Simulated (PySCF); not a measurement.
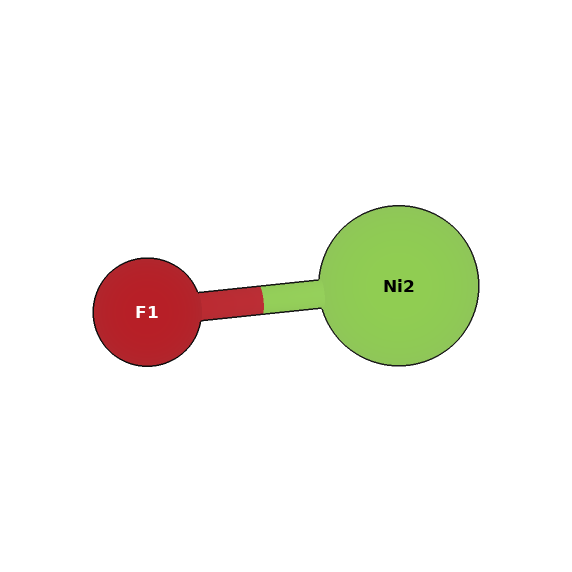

State: neutral, doublet. The computed structure is the end point of a PBE0-D3(BJ)/def2-SVP optimisation. No frequency run is at hand to confirm it as a minimum. Other spin states may lie lower. Level of theory: UKS PBE0, IGLO-III on F, def2-TZVP-core on Ni, non-relativistic (PySCF 2.14.0).

Give the isotropic hyperfine couplings (Fermi-contact term alone) of F1, Ni2.

```
atom  isotope  a_iso (MHz)
  F1      19F         69.9
 Ni2     61Ni        476.0
```

The run warned: <S^2> over 10 % above the exact value; orbitally degenerate or nearly so: second-order g, spin-orbit hyperfine and D do not apply. The run may have ended in an electronic state that isn't the lowest.

Timing: the PySCF run behind this (2 atoms in its input) needed 31 s (wall time) on one thread of Arm Neoverse V1, with a peak memory of 0.49 GiB. The host was shared with other jobs, which can slow a run.
